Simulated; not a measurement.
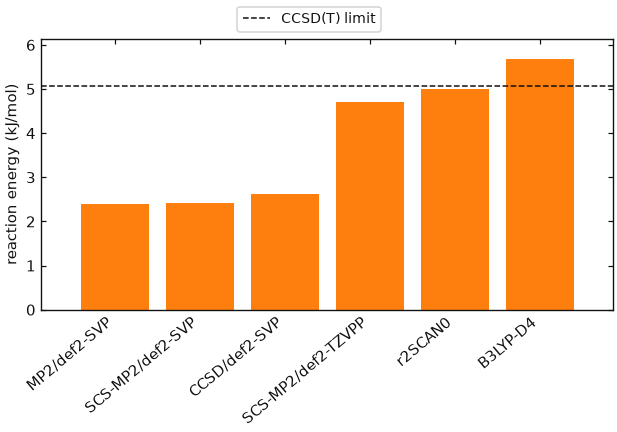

Electronic reaction energy of GeSiH₃OCl₂F (F[Si](Cl)(Cl)[O][GeH3]) + CH₅ClOSi (CO[SiH2]Cl) → GeSiH₅OCl (Cl[SiH2][O][GeH3]) + CH₃Cl₂FOSi (CO[Si](F)(Cl)Cl) (SMILES in brackets) at several levels (functionals in def2-TZVPP unless a basis is named), isolated molecules at PBE0-D4 triple-zeta geometries, minima by their frequencies, no zero-point or thermal terms. The line is frozen-core CCSD(T) at the basis limit (MP2 extrapolated from triple and quadruple zeta, plus CCSD(T) less MP2 in a smaller set). No dispersion term is added to r2SCAN0. The distance of MP2/def2-SVP, SCS-MP2/def2-SVP, CCSD/def2-SVP and SCS-MP2/def2-TZVPP to the limit includes basis error.

Which level comes closest to the line (CCSD(T) limit), and which misses most?

Answer. Closest r2SCAN0 (5.0 kJ/mol), against 5.1 kJ/mol; farthest MP2/def2-SVP (2.4 kJ/mol).

What do zero-point energy and temperature add?

Answer. Zero-point change 0.1 kJ/mol; at 298.15 K and 1 bar the CCSD(T) limit plus thermal terms gives an enthalpy of reaction of 5.1 and a free energy of 6.0 kJ/mol (harmonic PBE0-D4 modes, ideal gas).

Note: no scalar relativity up to krypton; outer-core shells are correlated without core-valence functions, which makes the correlated values less sure; one conformer of each flexible molecule.
